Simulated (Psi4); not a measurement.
# Property calculation, with input and output: C2H2Cl

C2H2Cl, multiplicity 2, SMILES C=[C]Cl, computed with SVWN5/may-cc-pVTZ, UKS (Psi4 1.11).

The geometry comes from this level: GFN2-xTB.

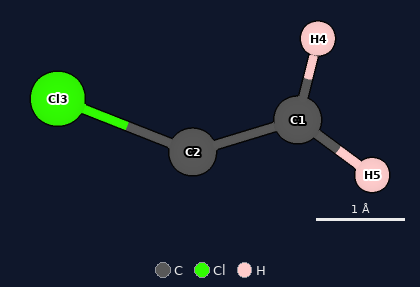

Figure 1. The input geometry (ball-and-stick view, seen at a tilt; atoms are numbered from 1 in the order of the input). Bond lengths as drawn: C–C 1.30 Å, C–Cl 1.65 Å and C–H 1.08 to 1.09 Å.

### Input file (c2h2cl.inp)
```
memory 1600 MB

molecule mol {
  0 2
  C      0.543300    -0.125680     0.133840
  C     -0.747860    -0.264860     0.102550
  Cl    -2.035240     0.544120    -0.547680
  H      1.085600     0.686600    -0.348510
  H      1.154190    -0.840180     0.659800
}

set basis may-cc-pVTZ
set reference uks
set scf_type df
set d_convergence 1e-09
set maxiter 80

e, wfn = energy("scf", dft_functional={"name": "SVWN5", "x_functionals": {"LDA_X": {}}, "c_functionals": {"LDA_C_VWN": {}}}, return_wfn=True)
oeprop(wfn, "NO_OCCUPATIONS", "DIPOLE", "WIBERG_LOWDIN_INDICES", "QUADRUPOLE")
```

Launched with:
```bash
psi4 -i c2h2cl.inp -o c2h2cl.out -n 1
```

### The program's output
```
Psi4 1.11 release

   => Loading Basis Set <=

    Name: MAY-CC-PVTZ
    Role: ORBITAL
    Keyword: BASIS

         ---------------------------------------------------------
                                   SCF
                              UKS Reference
                        1 Threads,   1525 MiB Core
         ---------------------------------------------------------

  ==> Geometry <==

    Molecular point group: c1
    Full point group: C1

    Geometry (in Angstrom), charge = 0, multiplicity = 2:

       Center              X                  Y                   Z               Mass
    ------------   -----------------  -----------------  -----------------  -----------------
         C            1.713554869508    -0.358296315851     0.396223632923    12.000000000000
         C            0.422394869508    -0.497476315851     0.364933632923    12.000000000000
         CL          -0.864985130492     0.311503684149    -0.285296367077    34.968852682000
         H            2.255854869508     0.453983684149    -0.086126367077     1.007825032230
         H            2.324444869508    -1.072796315851     0.922183632923     1.007825032230

  Running in c1 symmetry.

  Rotational constants: A =      3.97494  B =      0.19525  C =      0.18611 [cm^-1]
  Rotational constants: A = 119165.83956  B =   5853.56698  C =   5579.49616 [MHz]
  Nuclear repulsion =   81.443355288029636

  Charge       = 0
  Multiplicity = 2
  Electrons    = 31
  Nalpha       = 16
  Nbeta        = 15

  ==> Algorithm <==

  SCF Algorithm Type is DF.
  DIIS enabled.
  MOM disabled.
  Fractional occupation disabled.
  Guess Type is SAD.
  Energy threshold   = 1.00e-06
  Density threshold  = 1.00e-09
  Integral threshold = 1.00e-12

  ==> Primary Basis <==

  Basis Set: MAY-CC-PVTZ
    Blend: MAY-CC-PVTZ
    Number of shells: 50
    Number of basis functions: 134
    Number of Cartesian functions: 151
    Spherical Harmonics?: true
    Max angular momentum: 3

  ==> DFT Potential <==

   => LibXC <=

    Version 7.1.2

   => Composite Functional: SVWN5 <=

    Slater exchange
    Vosko, Wilk & Nusair (VWN5)

    Deriv               =              1
    GGA                 =          FALSE
    Meta                =          FALSE

    Exchange Hybrid     =          FALSE
    MP2 Hybrid          =          FALSE

   => Exchange Functionals <=

    1.0000         XC_LDA_X

   => Correlation Functionals <=

    1.0000     XC_LDA_C_VWN

   => LibXC Density Thresholds  <==

    XC_LDA_C_VWN:  1.00E-15
    XC_LDA_X:  1.00E-15

   => Molecular Quadrature <=

    Radial Scheme          =       TREUTLER
    Pruning Scheme         =           NONE
    Nuclear Scheme         =       TREUTLER

    Blocking Scheme        =         OCTREE
    BS radius alpha        =              1
    Pruning alpha          =              1
    Radial Points          =             75
    Spherical Points       =            302
    Total Points           =         109802
    Total Blocks           =            874
    Max Points             =            256
    Max Functions          =            134
    Weights Tolerance      =       1.00E-15

   => Loading Basis Set <=

    Name: (MAY-CC-PVTZ AUX)
    Role: JKFIT
    Keyword: DF_BASIS_SCF

  ==> Integral Setup <==

  DFHelper Memory: AOs need 0.054 GiB; user supplied 1.023 GiB.
  SCF_SUBTYPE=INCORE selected. In-core MEM_DF algorithm will be used.
  Using in-core AOs.

  ==> MemDFJK: Density-Fitted J/K Matrices <==

    J tasked:                   Yes
    K tasked:                    No
    wK tasked:                   No
    Memory [MiB]:              1047
    Algorithm:                 Core
    Schwarz Cutoff:           1E-12
    Mask sparsity (%):       0.0000
    Fitting Condition:        1E-10

   => Auxiliary Basis Set <=

  Basis Set: (MAY-CC-PVTZ AUX)
    Blend: MAY-CC-PVTZ-JKFIT
    Number of shells: 116
    Number of basis functions: 366
    Number of Cartesian functions: 437
    Spherical Harmonics?: true
    Max angular momentum: 4

  Cached 100.0% of DFT collocation blocks in 0.095 [GiB].

  Minimum eigenvalue in the overlap matrix is 3.2468919782E-04.
  Reciprocal condition number of the overlap matrix is 4.2106711748E-05.
    Using symmetric orthogonalization.

  ==> Pre-Iterations <==

  SCF Guess: Superposition of Atomic Densities via on-the-fly atomic UHF (no occupation information).

   -------------------------
    Irrep   Nso     Nmo
   -------------------------
     A        134     134
   -------------------------
    Total     134     134
   -------------------------

  ==> Iterations <==

                           Total Energy        Delta E     RMS |[F,P]|

   @DF-UKS iter SAD:  -535.07576654976970   -5.35076e+02   0.00000e+00
   @DF-UKS iter   1:  -534.56822893820038    5.07538e-01   9.13653e-03 ADIIS/DIIS
   @DF-UKS iter   2:  -529.53747807334469    5.03075e+00   1.85717e-02 ADIIS/DIIS
   @DF-UKS iter   3:  -535.29279180083336   -5.75531e+00   2.47463e-03 ADIIS/DIIS
   @DF-UKS iter   4:  -535.20186818048069    9.09236e-02   3.92274e-03 ADIIS/DIIS
   @DF-UKS iter   5:  -535.34732875439545   -1.45461e-01   4.60473e-04 ADIIS/DIIS
   @DF-UKS iter   6:  -535.34988639140693   -2.55764e-03   1.44060e-04 ADIIS/DIIS
   @DF-UKS iter   7:  -535.35010568883263   -2.19297e-04   3.15431e-05 DIIS
   @DF-UKS iter   8:  -535.35011404295744   -8.35412e-06   1.31711e-05 DIIS
   @DF-UKS iter   9:  -535.35011586748851   -1.82453e-06   4.02205e-06 DIIS
   @DF-UKS iter  10:  -535.35011613686368   -2.69375e-07   1.49116e-06 DIIS
   @DF-UKS iter  11:  -535.35011617149144   -3.46278e-08   4.93859e-07 DIIS
   @DF-UKS iter  12:  -535.35011617468763   -3.19619e-09   1.41232e-07 DIIS
   @DF-UKS iter  13:  -535.35011617489226   -2.04636e-10   4.64576e-08 DIIS
   @DF-UKS iter  14:  -535.35011617491728   -2.50111e-11   6.00011e-09 DIIS
   @DF-UKS iter  15:  -535.35011617491818   -9.09495e-13   1.23794e-09 DIIS
   @DF-UKS iter  16:  -535.35011617491728    9.09495e-13   6.79500e-10 DIIS
  Energy and wave function converged.

  ==> Post-Iterations <==

   Electrons on quadrature grid:
      Nalpha   =   16.0000021405 ; deviation = 2.141e-06
      Nbeta    =   15.0000026769 ; deviation = 2.677e-06
      Ntotal   =   31.0000048174 ; deviation = 4.817e-06

   @Spin Contamination Metric:   5.264651757E-03
   @S^2 Expected:                7.500000000E-01
   @S^2 Observed:                7.552646518E-01
   @S   Expected:                5.000000000E-01
   @S   Observed:                5.000000000E-01

    Orbital Energies [Eh]
    ---------------------

    Alpha Occupied:

       1A   -100.383982     2A     -9.866637     3A     -9.798072
       4A     -9.189036     5A     -7.049599     6A     -7.040502
       7A     -7.039204     8A     -0.837973     9A     -0.693342
      10A     -0.516011    11A     -0.439473    12A     -0.416948
      13A     -0.363244    14A     -0.335872    15A     -0.251342
      16A     -0.201709

    Alpha Virtual:

      17A     -0.052314    18A     -0.012563    19A      0.002626
      20A      0.017542    21A      0.026400    22A      0.044788
      23A      0.065567    24A      0.074415    25A      0.076494
      26A      0.084758    27A      0.099165    28A      0.103264
      29A      0.121857    30A      0.151530    31A      0.187754
      32A      0.200842    33A      0.247632    34A      0.300226
      35A      0.334589    36A      0.347113    37A      0.362128
      38A      0.365047    39A      0.388755    40A      0.415187
      41A      0.422492    42A      0.440237    43A      0.454057
      44A      0.469380    45A      0.476658    46A      0.488042
      47A      0.508926    48A      0.528960    49A      0.529187
      50A      0.632941    51A      0.645272    52A      0.677396
      53A      0.748328    54A      0.781095    55A      0.859673
      56A      0.869994    57A      0.972146    58A      0.980881
      59A      1.020142    60A      1.109733    61A      1.144625
      62A      1.150185    63A      1.216373    64A      1.236001
      65A      1.281486    66A      1.441247    67A      1.492073
      68A      1.626126    69A      1.776668    70A      1.787092
      71A      1.799331    72A      1.849196    73A      1.862627
      74A      1.944512    75A      1.947674    76A      1.948155
      77A      1.967483    78A      1.971334    79A      2.051129
      80A      2.145464    81A      2.155890    82A      2.186469
      83A      2.198479    84A      2.215771    85A      2.265534
      86A      2.301936    87A      2.344111    88A      2.374844
      89A      2.451404    90A      2.452340    91A      2.542559
      92A      2.626994    93A      2.663623    94A      2.701531
      95A      2.773620    96A      2.805487    97A      2.831632
      98A      2.878187    99A      2.937862   100A      2.978206
     101A      3.000451   102A      3.053585   103A      3.064295
     104A      3.080547   105A      3.192058   106A      3.202112
     107A      3.280571   108A      3.320814   109A      3.378588
     110A      3.472245   111A      3.603180   112A      3.691672
     113A      3.709786   114A      3.718868   115A      3.868406
     116A      3.892251   117A      3.938979   118A      3.988036
     119A      4.049152   120A      4.256916   121A      4.320977
     122A      4.458049   123A      4.599729   124A      4.694283
     125A      4.755003   126A      4.808541   127A      4.912474
     128A      4.965547   129A      5.225687   130A      5.587477
     131A      5.824411   132A      6.087167   133A      8.756615
     134A     13.760284

    Beta Occupied:

       1A   -100.382803     2A     -9.851991     3A     -9.798312
       4A     -9.187662     5A     -7.048076     6A     -7.038171
       7A     -7.038145     8A     -0.828400     9A     -0.683704
      10A     -0.504075    11A     -0.429175    12A     -0.403403
      13A     -0.355556    14A     -0.325999    15A     -0.245241

    Beta Virtual:

      16A     -0.147052    17A     -0.039396    18A     -0.005086
      19A      0.007541    20A      0.020031    21A      0.029492
      22A      0.045663    23A      0.067109    24A      0.076875
      25A      0.078056    26A      0.087612    27A      0.101569
      28A      0.106186    29A      0.125055    30A      0.154497
      31A      0.191687    32A      0.204956    33A      0.254236
      34A      0.314026    35A      0.341028    36A      0.352147
      37A      0.369388    38A      0.376399    39A      0.393798
      40A      0.423032    41A      0.428469    42A      0.445614
      43A      0.458897    44A      0.474632    45A      0.481823
      46A      0.499382    47A      0.519672    48A      0.531638
      49A      0.539479    50A      0.643496    51A      0.657389
      52A      0.694212    53A      0.758802    54A      0.791120
      55A      0.863634    56A      0.876457    57A      0.977886
      58A      0.994942    59A      1.030231    60A      1.119466
      61A      1.156255    62A      1.162740    63A      1.234316
      64A      1.245543    65A      1.286377    66A      1.458637
      67A      1.504578    68A      1.636475    69A      1.784029
      70A      1.791531    71A      1.804563    72A      1.856307
      73A      1.873519    74A      1.953511    75A      1.961868
      76A      1.964016    77A      1.975747    78A      1.978642
      79A      2.065326    80A      2.163120    81A      2.167308
      82A      2.192880    83A      2.202064    84A      2.229137
      85A      2.280095    86A      2.312286    87A      2.356779
      88A      2.380756    89A      2.464255    90A      2.471839
      91A      2.561055    92A      2.641899    93A      2.672119
      94A      2.720648    95A      2.779512    96A      2.825629
      97A      2.837039    98A      2.895450    99A      2.970077
     100A      2.992801   101A      3.025800   102A      3.083434
     103A      3.083748   104A      3.119017   105A      3.209881
     106A      3.221723   107A      3.288595   108A      3.337819
     109A      3.390306   110A      3.481126   111A      3.617336
     112A      3.714858   113A      3.720425   114A      3.728838
     115A      3.881064   116A      3.907843   117A      3.946713
     118A      4.000956   119A      4.060337   120A      4.277411
     121A      4.334667   122A      4.470629   123A      4.618400
     124A      4.699711   125A      4.762517   126A      4.816169
     127A      4.917677   128A      4.973773   129A      5.233753
     130A      5.596517   131A      5.833943   132A      6.100358
     133A      8.772771   134A     13.767092

    Final Occupation by Irrep:
              A
    DOCC [    15 ]
    SOCC [     1 ]
    NA   [    16 ]
    NB   [    15 ]

  @DF-UKS Final Energy:  -535.35011617491728

   => Energetics <=

    Nuclear Repulsion Energy =             81.4433552880296361
    One-Electron Energy =                -899.5688398598115327
    Two-Electron Energy =                 320.2534444217423584
    DFT Exchange-Correlation Energy =     -37.4780760248776659
    Empirical Dispersion Energy =           0.0000000000000000
    VV10 Nonlocal Energy =                  0.0000000000000000
    Total Energy =                       -535.3501161749172752

  UHF NO Occupations:
  HONO-2 :   14  A 1.9996337
  HONO-1 :   15  A 1.9980174
  HONO-0 :   16  A 1.0000000
  LUNO+0 :   17  A 0.0019826
  LUNO+1 :   18  A 0.0003663
  LUNO+2 :   19  A 0.0001504
  LUNO+3 :   20  A 0.0000718

Computation Completed

Properties will be evaluated at   0.000000,   0.000000,   0.000000 [a0]

Properties computed using the SCF density matrix

 Multipole Moments:

 ------------------------------------------------------------------------------------
     Multipole            Electronic (a.u.)      Nuclear  (a.u.)        Total (a.u.)
 ------------------------------------------------------------------------------------

 L = 1.  Multiply by 2.5417464519 to convert [e a0] to [Debye]
 Dipole X            :         -4.7861794            5.0857272            0.2995478
 Dipole Y            :          1.0133781           -0.8652787            0.1480993
 Dipole Z            :         -1.1137322            1.0449479           -0.0687843
 Magnitude           :                                                    0.3411650

 ------------------------------------------------------------------------------------

	total time  =         10 seconds =       0.17 minutes

Properties will be evaluated at   0.000000,   0.000000,   0.000000 [a0]
OEProp: No title given, name of density matrix used for the following properties is 'SCF alpha density'

 Multipole Moments:

 ------------------------------------------------------------------------------------
     Multipole            Electronic (a.u.)      Nuclear  (a.u.)        Total (a.u.)
 ------------------------------------------------------------------------------------

 L = 1.  Multiply by 2.5417464519 to convert [e a0] to [Debye]
 Dipole X            :         -4.7861794            5.0857272            0.2995478
 Dipole Y            :          1.0133781           -0.8652787            0.1480993
 Dipole Z            :         -1.1137322            1.0449479           -0.0687843
 Magnitude           :                                                    0.3411650

 L = 2.  Multiply by 1.3450342976 to convert [e a0^2] to [Debye ang]
 Quadrupole XX       :       -165.6568330          149.6256135          -16.0312195
 Quadrupole XY       :         38.8845427          -39.2626742           -0.3781315
 Quadrupole XZ       :        -39.2092334           39.7926238            0.5833904
 Quadrupole YY       :        -37.4693800           18.7899932          -18.6793868
 Quadrupole YZ       :         15.3514608          -15.9993982           -0.6479374
 Quadrupole ZZ       :        -33.3536450           14.2219694          -19.1316756
 Traceless XX        :        -86.8302136           88.7464214            1.9162078
 Traceless YY        :         41.3572393          -42.0891988           -0.7319595
 Traceless ZZ        :         45.4729744          -46.6572227           -1.1842483

 ------------------------------------------------------------------------------------

  Wiberg Bond Indices using Orthogonal Lowdin Orbitals:

  Total Bond Index:
  Irrep: 1 Size: 5 x 5

                 1                   2                   3                   4                   5

    1     0.00000000000000     2.32164027855523     0.32965969612250     0.92552550865295     0.93452832559347
    2     2.32164027855523     0.00000000000000     2.08957094049350     0.22626808307091     0.22613391170442
    3     0.32965969612250     2.08957094049350     0.00000000000000     0.03382363402696     0.03239681918237
    4     0.92552550865295     0.22626808307091     0.03382363402696     0.00000000000000     0.09086552858973
    5     0.93452832559347     0.22613391170442     0.03239681918237     0.09086552858973     0.00000000000000

  Alpha Contribution:
  Irrep: 1 Size: 5 x 5

                 1                   2                   3                   4                   5

    1     0.00000000000000     1.23386233443952     0.16755997611453     0.47770083255639     0.47159406380311
    2     1.23386233443952     0.00000000000000     1.02389394982416     0.11251943823348     0.11090389075819
    3     0.16755997611453     1.02389394982416     0.00000000000000     0.01625624063184     0.01514286709946
    4     0.47770083255639     0.11251943823348     0.01625624063184     0.00000000000000     0.04562228027866
    5     0.47159406380311     0.11090389075819     0.01514286709946     0.04562228027866     0.00000000000000

  Beta Contribution:
  Irrep: 1 Size: 5 x 5

                 1                   2                   3                   4                   5

    1     0.00000000000000     1.08777794411571     0.16209972000797     0.44782467609656     0.46293426179036
    2     1.08777794411571     0.00000000000000     1.06567699066935     0.11374864483742     0.11523002094623
    3     0.16209972000797     1.06567699066935     0.00000000000000     0.01756739339512     0.01725395208291
    4     0.44782467609656     0.11374864483742     0.01756739339512     0.00000000000000     0.04524324831106
    5     0.46293426179036     0.11523002094623     0.01725395208291     0.04524324831106     0.00000000000000

  Atomic Valences:

 #  #
 Irrep: 1
      1:    4.511353808924149
      2:    4.863613213824060
      3:    2.485451089825335
      4:    1.276482754340545
      5:    1.283924585069993

  Natural Orbital Occupations:

  Alpha Occupations:
  HONO-2 :   14  A    1.000
  HONO-1 :   15  A    1.000
  HONO-0 :   16  A    1.000
  LUNO+0 :   17  A    0.000
  LUNO+1 :   18  A    0.000
  LUNO+2 :   19  A    0.000
  LUNO+3 :   20  A    0.000

  Beta Occupations:
  HONO-2 :   13  A    1.000
  HONO-1 :   14  A    1.000
  HONO-0 :   15  A    1.000
  LUNO+0 :   16  A    0.000
  LUNO+1 :   17  A    0.000
  LUNO+2 :   18  A    0.000
  LUNO+3 :   19  A    0.000

  Total Occupations:
  HONO-2 :   13  A    2.000
  HONO-1 :   14  A    2.000
  HONO-0 :   15  A    2.000
  LUNO+0 :   16  A    1.000
  LUNO+1 :   17  A    0.000
  LUNO+2 :   18  A    0.000
  LUNO+3 :   19  A    0.000

    Psi4 run time: 0:00:09.82
```

### Summary

```csv
quantity,value
outcome,converged
total energy,−535.350116 hartree
basis functions,134
⟨S²⟩,0.755
dipole moment,0.87 D
hardware,"1 thread of Intel Xeon (Sapphire Rapids), 64 GiB of memory available, shared host"
wall time,11 s
peak memory,0.45 GiB
```

### Remarks

Settings chosen away from the usual ones: d_convergence set to 1e-09.
